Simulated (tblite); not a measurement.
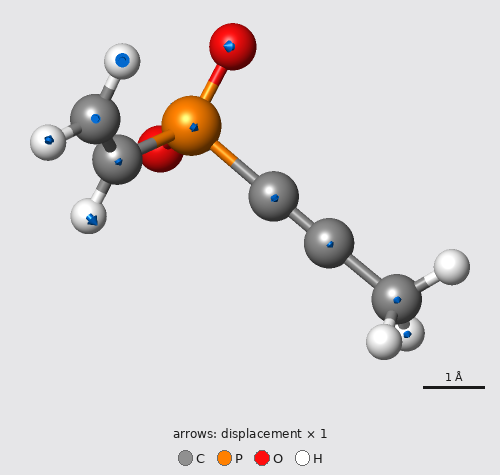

This is a relaxation of C5H7O2P. The starting structure is drawn; blue arrows show the displacements, at their true length. The two geometries are superimposed by the best rigid fit.

Style: ball-and-stick. Shown from a free direction.

Level of theory: GFN2-xTB geometry optimisation, gas phase (tblite 0.8.0). 

**What happened in the run?**

Over 86 geometry steps the energy falls by 0.398 eV. The atom that moves furthest after the best rigid fit is an H atom (0.74 Å). By element the largest moves are H 0.74 Å, O 0.20 Å, P 0.15 Å, C 0.13 Å. Near-neighbour distances that change, for instance: C–P 1.748 → 1.809 Å, C–P 1.809 → 1.771 Å, C–C 1.342 → 1.320 Å, C–C 1.463 → 1.442 Å. Among the angles between lasting bonds that change: O–P–C 102.9° → 115.4°, C–P–O 128.2° → 116.8°, C–C–H 118.9° → 123.5°. Groups turn about O–P by about 45°. Cost: 0.52 s on 1 thread of Arm Neoverse V1, with other jobs on the host.
